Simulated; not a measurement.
# Hg2SO: single-point calculation

The run: single-point calculation of Hg2SO (4 atoms in the cell). Method and program: DFT, PBEsol, plane waves, PAW, no spin polarisation.

The structure was built on a prototype by a generator; it need not be a known phase. The geometry comes from this level: r2SCAN. It belongs to a series of runs on one base structure; here: scf.mixing.ndim = 30. Figures and captions count atoms from 1; the log counts them from 0 in places.

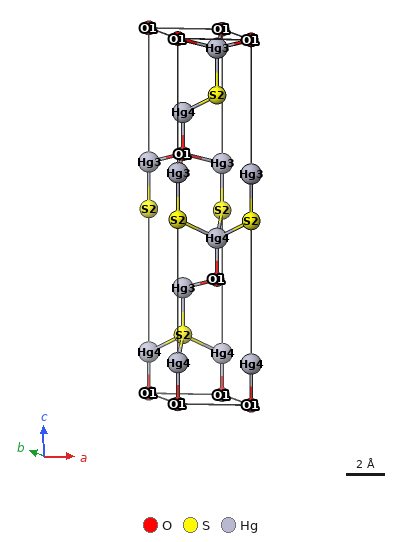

The structure as given in the input (ball-and-stick view of the cell 3 times as large as that of the calculation, set on its symmetry axes, seen slightly off an axis; atoms are numbered from 1 in the order of the input). An atom can appear more than once, as a periodic image.

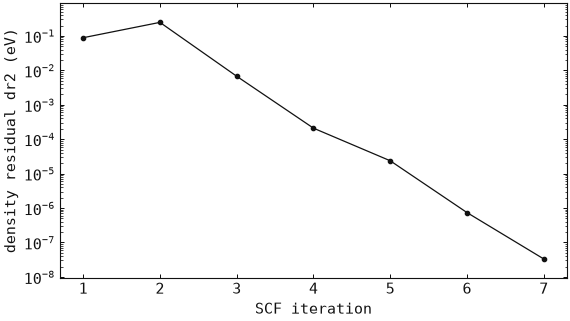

Convergence of the self-consistent field: density residual dr2 against the SCF iteration. The residual comes down, with one marked jump up, by a factor of about 3, at step 2.

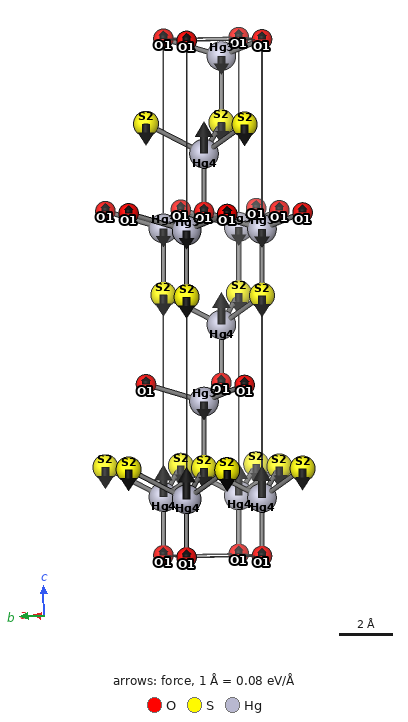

Forces on the atoms as black arrows (ball-and-stick view of the cell 3 times as large as that of the calculation, set on its symmetry axes, seen at an oblique angle; bonded neighbours outside the cell are drawn too; atoms are numbered from 1 in the order of the input). The largest act on Hg4 (0.10 eV/Å); S2 (0.07 eV/Å); Hg3 (0.06 eV/Å). The geometry is not a stationary point of this energy.

The input that produced these results follows, with the program's output.

## Input file
```yaml
crystal:
  lattice:
    - [1.9536291672, 1.1279283256, 6.5286951126]
    - [-1.9536291672, 1.1279283256, 6.5286951126]
    - [0.0, -2.2558566511, 6.5286951126]
  atoms:
    - { symbol: O, position: [2.04919e-05, 2.04919e-05, 2.04919e-05] }
    - { symbol: S, position: [0.5043906333, 0.5043906333, 0.5043906333] }
    - { symbol: Hg, position: [0.6328385274, 0.6328385274, 0.6328385274] }
    - { symbol: Hg, position: [0.1127503475, 0.1127503475, 0.1127503475] }
kpoints:
  mp_grid: { grid: [6, 6, 6] }
hamiltonian:
  xc: pbesol
scf:
  occupations: { method: fermi_dirac, width: 0.02 }
  n_extra_bands: 5
  mixing: { ndim: 30 }
  max_iter: 88
output:
  forces: true
  stress: true
  eigenvalues: true
```

Launched with:
```bash
dft run input.yaml --threads 4 --pin off --max-ram 3686MiB --backend cpu --events-out ev --progress --plain --runs-dir out
```

## What the program printed
```
basis.fft_grid_basis auto: the FFT boxes are laid along the combinations [[1, 0, -1], [0, 1, -1], [0, 0, 1]] of the cell's own vectors, 3.907, 3.907 and 6.907 Å long. The dense box has 27×27×48 points. Along the cell's own vectors, as sized, it would have 48×48×48, 3.16 times as many. Of the 6 symmetry operations that the crystal satisfies within crystal.symmetry.tolerance (time reversal apart; of a slab, those that keep its plane) the dense box along the cell's own vectors carries 6, and the one as laid loses 4 of those. basis.fft_grid_basis: typed keeps the cell's own vectors: state it where this run's energies or levels are differenced outside the engine with another run's, or held beside a run that keeps those vectors.
scf.n_extra_bands = 5 over 26 filled bands (N_el = 52.0): the run solves 31 bands
Engine: dft, aarch64-unknown-linux-gnu
Pseudopotentials: kind: paw
Pseudopotential: O, paw, valence charge 6, recommended cutoff 420 eV (normal), O.paw
Pseudopotential: S, paw, valence charge 6, recommended cutoff 420 eV (normal), S.paw
Pseudopotential: Hg, paw, valence charge 20, recommended cutoff 420 eV (normal), Hg.paw
Functional definition: PBEsol
  exchange = pbesol_x
  correlation = pbesol_c
Crystal: 4 atoms, lattice volume = 86.318 Å³
Basis set: ecut = 420 eV, 1725 PW (Γ), FFT grids on a1−a3, a2−a3, a3, exchange–correlation on 54×54×96 points (8 copies of the dense FFT grid, shifted against one another)
Bands: 31, of which v1, the nominal top of the filled ones, is band 26 counted from 1 (25 counted from 0)
Symmetry: 6 space group operations
Space group: R3m (ITA 160), of the structure as read, at distance tolerance 4.4e-5 Å
k-points: 32 of 216 (time reversal used)
Non-local potential: O, projectors of the file, l = 0: 2, l = 1: 2, l = 2: 1
Non-local potential: S, projectors of the file, l = 0: 2, l = 1: 2, l = 2: 2
Non-local potential: Hg, projectors of the file, l = 0: 3, l = 1: 2, l = 2: 2, l = 3: 1
PAW form: soft (Blöchl's): semilocal exchange-correlation on the pseudo side does not see the compensation charge
PAW frozen core: O, regenerated for the run's functional, and the local potential with it (the file was generated under x = pbe(κ = 0.804, μ = 0.2195149727645171), c = pbe(β = 0.06672455060314922))
PAW frozen core: S, regenerated for the run's functional, and the local potential with it (the file was generated under x = pbe(κ = 0.804, μ = 0.2195149727645171), c = pbe(β = 0.06672455060314922))
PAW frozen core: Hg, regenerated for the run's functional, and the local potential with it (the file was generated under x = pbe(κ = 0.804, μ = 0.2195149727645171), c = pbe(β = 0.06672455060314922))
PAW one-centre angular grid: O, 110 points (default); XC on 64 Gauss nodes
PAW one-centre angular grid: S, 110 points (default); XC on 64 Gauss nodes
PAW one-centre angular grid: Hg, 590 points (default); XC on 64 Gauss nodes
Initial density: superposition of atomic densities (neutral atoms: chi_scale 0, normalization atom), corrected by the library's trained network
Initial wavefunctions: pseudopotential atomic-orbital guess
Functional: x = pbesol(κ = 0.804, μ = 0.12345679012345678), c = pbesol(β = 0.046)
SCF iter   1: F=—  HF=-28779.790332 eV  |F-HF|=—  |Δ(HF+E_count)|=         —  Δρ=1.01e-2  dr2=8.85e-2  ethr=1.77e-3  ⟨swp⟩=6.1  Hψ=4040  notcnv=0
preconditioner: auto → LDOS  [metal: Δε(μ)=0.031 eV  Ē_g=10.413 eV  σ=0.020 eV  W_gap=0.37  n_scr=28 (ndim 30)  ℏωp=24.0 eV  f_vac=0.114  D(μ)=0.68/eV (n_scr^D=2)  β→1.0]
SCF iter   2: F=—  HF=-28779.822224 eV  |F-HF|=—  |Δ(HF+E_count)|=   3.19e-2  Δρ=1.75e-2  dr2=2.47e-1  ethr=1.70e-4  ⟨swp⟩=3.0  Hψ=2090  notcnv=0  defer=24
SCF iter   3: F=—  HF=-28779.772780 eV  |F-HF|=—  |Δ(HF+E_count)|=   4.94e-2  Δρ=2.68e-3  dr2=6.73e-3  ethr=1.70e-4  ⟨swp⟩=2.2  Hψ=1689  notcnv=0  defer=24
SCF iter   4: F=—  HF=-28779.771653 eV  |F-HF|=—  |Δ(HF+E_count)|=   1.13e-3  Δρ=3.43e-4  dr2=2.09e-4  ethr=1.30e-5  ⟨swp⟩=2.1  Hψ=1541  notcnv=0  defer=24
SCF iter   5: F=—  HF=-28779.771608 eV  |F-HF|=—  |Δ(HF+E_count)|=   4.50e-5  Δρ=1.11e-4  dr2=2.36e-5  ethr=4.03e-7  ⟨swp⟩=2.0  Hψ=1487  notcnv=0  defer=24
SCF iter   6: F=—  HF=-28779.771582 eV  |F-HF|=—  |Δ(HF+E_count)|=   2.53e-5  Δρ=3.12e-5  dr2=7.38e-7  ethr=4.54e-8  ⟨swp⟩=2.0  Hψ=1482  notcnv=0  defer=24
SCF iter   7: F=-28779.771582 eV  HF=-28779.771582 eV  |F-HF|=1.93e-8  |Δ(HF+E_count)|=   1.88e-8  Δρ=9.39e-6  dr2=3.32e-8  ethr=1.92e-10  ⟨swp⟩=8.2  Hψ=4241  notcnv=0
SCF 1 converged in 7 iterations: F = -28779.771582 eV  dr2 = 3.32e-8
  greatest PAW one-centre occupation: 1.000 electrons in one spin orbital (limit 2), on the Hg atom at site 3 (counted from 0), in its partial waves of l = 0
SCF converged after 7 iterations
Free energy (F): -28779.771582 eV
Harris-Foulkes:  -28779.771582 eV  (|F-HF|=1.93e-8)
Internal energy: -28779.770744 eV  (E = F + TS)
E sigma→0 (E₀):  -28779.771163 eV
Entropy (-TS):   -0.000839 eV (-0.210 meV/atom)
Fermi energy:    8.690935 eV
--- Per-component energies (eV) ---
  E_band       = -963.737612
  E_kinetic    = 1481.681085
  E_local      = -6838.877710  (includes V_loc(G=0)·N_el)
  E_nonlocal   = 232.690836
  E_hartree    = 2892.096848
  E_xc         = -602.924805
  E_vxc        = -699.042377  (∫ρ·V_xc dr)
  E_paw        = -20336.441969  (= ΣΔE_a)
  E_vpaw       = -924.385768  (= ΣTr[D̂ρ^β])
  E_aug_tail   = 0.004155  (compensation charges beyond the density's cutoff)
  E_ewald      = -5608.753722
  E_core_change = 0.754540  (= ΣΔE_core)
  E_smearing   = -0.000839  (= −TS)
  E_closure    = -0.000000  (closes the sum)
  Σ components = -28779.771582   (vs F -28779.771582, Δ=0.00e0)
--- Forces (eV/Å), atoms counted from 1 ---
  atom   1  O      0.00000000     0.00000000     0.02505318
  atom   2  S     -0.00000000    -0.00000000    -0.06669997
  atom   3  Hg     0.00000000    -0.00000000    -0.05743911
  atom   4  Hg     0.00000000     0.00000000     0.09903833
  max |Σ_I F_I| component: 4.76e-5 eV/Å
--- Stress (GPa, compression-positive) ---
       -1.304123       0.000000       0.000000
        0.000000      -1.304123      -0.000000
       -0.000000      -0.000000      -1.560827
  P = ⅓ Tr σ = -1.3897 GPa (-13.897 kbar)
--- Band table (eV; the first three rows and the last of 32) ---
  k-point 0: bands = ["-105.3538", "-105.0803", "-53.7900", "-53.7900", "-53.7528", "-53.5731", "-53.4803", "-53.4803", "-8.7105", "-4.3081", "1.7187", "1.8447", "1.8447", "2.1992", "2.1992", "2.8309", "2.8309", "3.0692", "3.0696", "3.0696", "3.1487", "6.8493", "7.4030", "7.4030", "8.2367", "8.7095", "8.7095", "11.2030", "14.6905", "16.1180", "16.1180"]
  k-point 1: bands = ["-105.3538", "-105.0803", "-53.7904", "-53.7901", "-53.7527", "-53.5730", "-53.4807", "-53.4805", "-8.6765", "-4.1946", "1.7368", "1.8946", "1.9175", "2.1915", "2.3101", "2.7449", "2.8439", "2.8848", "3.0566", "3.0918", "3.6031", "6.3272", "7.0354", "7.2329", "7.9859", "8.4405", "8.8499", "11.9309", "14.6110", "15.2647", "16.1057"]
  k-point 2: bands = ["-105.3538", "-105.0803", "-53.7912", "-53.7903", "-53.7526", "-53.5730", "-53.4816", "-53.4807", "-8.6091", "-3.9572", "1.7632", "2.0564", "2.1210", "2.1449", "2.5170", "2.6720", "2.8733", "2.9108", "3.1046", "3.2517", "3.9717", "5.5830", "5.8916", "6.8700", "7.3229", "7.8984", "10.0161", "12.1034", "13.8169", "14.4391", "16.2666"]
  k-point 31: bands = ["-105.3538", "-105.0803", "-53.7900", "-53.7900", "-53.7527", "-53.5731", "-53.4803", "-53.4803", "-8.7052", "-4.3069", "1.6642", "1.9242", "1.9242", "2.0309", "2.1735", "2.1735", "2.7903", "2.7903", "3.0142", "3.0142", "5.2084", "5.7926", "7.5695", "7.5695", "8.5814", "8.5814", "9.2099", "10.2664", "13.7410", "16.1908", "16.1908"]
```

## Key numbers

```csv
quantity,value
outcome,converged
space group (tolerance 0.01 Å),R3m (160)
electrons treated,52
free energy,−28779.7716 eV
Fermi energy,8.691 eV
band gap,none (metallic)
pressure,−1.39 GPa
largest force (length of the vector),0.099 eV/Å
hardware,"4 threads of Arm Neoverse V1, 112 GiB of memory available, shared host"
wall time,2.4 s (CPU time 8.5 s)
peak memory,0.38 GiB
```

## Remarks

Settings chosen away from the usual ones: scf.mixing.ndim = 30. Spin–orbit coupling is left out, which matters for Hg.
